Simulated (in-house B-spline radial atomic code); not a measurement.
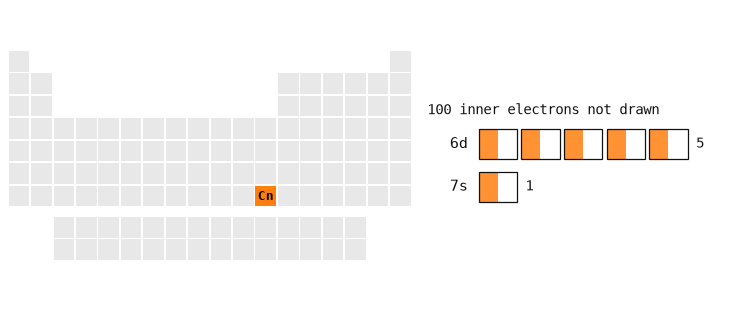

**Figure 1.** Left, the place of copernicium in the periodic table; right, the outer shells as the input fills them: a box for each of the 2l + 1 orbitals, shaded by the share of the shell that is filled, with the electron count at the right.

RPA and GW calculation, with input and output: Cn⁶⁺

- system: Cn⁶⁺, configuration [Rn] 5f14 6d5 7s1.
- method: RPA, second-order and SOSEX correlation energies and G0W0 (contour deformation) on a scalar-relativistic (spin-free one-electron X2C) mean field, all electrons, B-spline basis (in-house B-spline radial atomic code)

Summary:

```
                                                                   quantity                      value
                                                                    outcome                  converged
                                                    mean-field total energy       −47013.38263 hartree
                                     total energy with exact exchange alone       −47001.34026 hartree
                                                      exact exchange energy         −700.52189 hartree
RPA correlation, extrapolated in the angular momentum of the empty orbitals          −10.27839 hartree
                                                 RPA correlation, as summed           −9.92659 hartree
                                                   direct second-order term          −11.49788 hartree
                                                 second-order exchange term            2.78150 hartree
                                                                 SOSEX term            2.65729 hartree
                                                                   hardware  1 CPU thread, shared host
                                                                  wall time                       38 s
```

Remarks:

To bear in mind: configuration taken from the isoelectronic series; spin-orbit coupling, Breit and QED terms are absent.

Input file:
```
Z = 112
electrons = 106.0
configuration = [Rn] 5f14 6d5 7s1
hamiltonian = x2c
method = r2scan0
lmax = 9
rms_radius = 6.071585889341805
spin_polarised = True
box_radius = 9.29
intervals = 65
ion_configuration = [Rn] 5f14 6d5
```

The run was one of a batch that the task file lists, launched with:
```bash
python <driver script> task.json out
```

The program writes its results to a structured record and prints no log; tables and figures of this report are taken from that record.

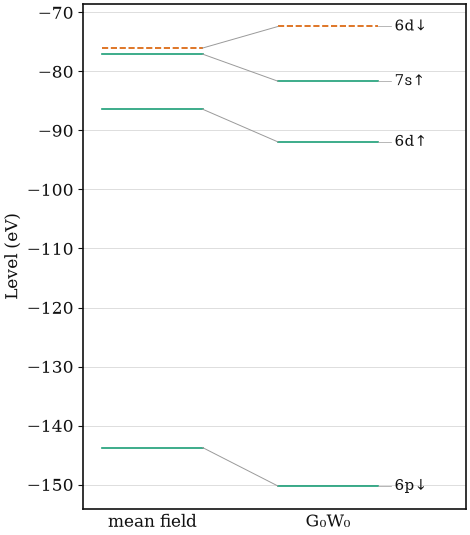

**Figure 2.** Mean-field and G₀W₀ levels (solid occupied, dashed empty) for Cn⁶⁺ ([Rn] 5f¹⁴ 6d⁵ 7s). All-electron spherical atom, scalar X2C, r2SCAN0 start, no spin-orbit coupling, Breit or QED terms; computed with a B-spline radial code. The quasi-particle equation is solved at full frequency; levels of low quasi-particle weight Z are left out. Σ columns are in eV, and Σc holds an estimate for the angular momenta beyond the basis. G₀W₀ moves the highest occupied level, 7s↑, from −77.06 to −81.65 eV (renormalisation factor Z = 0.98). The empty level 6d↓ goes from −76.03 to −72.38 eV.

```tsv
Level	Mean field (eV)	Σx − vxc (eV)	Σc (eV)	Z	G₀W₀ (eV)
6d↓	−76.03	6.94	−3.29	0.97	−72.38
7s↑	−77.06	−2.85	−1.74	0.98	−81.65
6d↑	−86.40	−4.96	−0.58	0.97	−91.93
6p↓	−143.74	−6.01	−0.50	0.96	−150.25
```

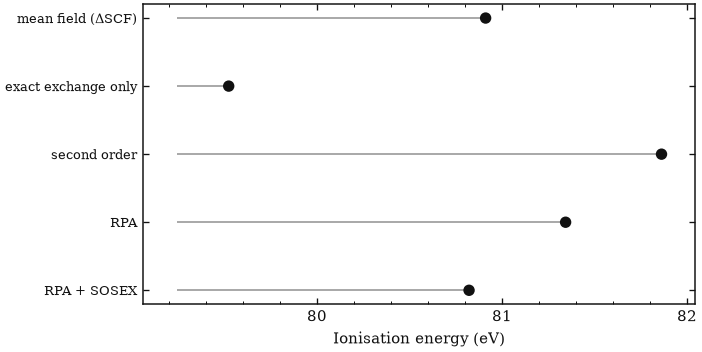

**Figure 3.** The ionisation energy of Cn⁶⁺ ([Rn] 5f¹⁴ 6d⁵ 7s → [Rn] 5f¹⁴ 6d⁵) across levels of theory. Differences of total energies, each species on its own start, beside the G₀W₀ level. The values run from 79.52 eV (exact exchange only) to 81.86 eV (second order).

```csv
Method,Ionisation energy (eV)
mean field (ΔSCF),80.91
exact exchange only,79.52
second order,81.86
RPA,81.34
RPA + SOSEX,80.82
```
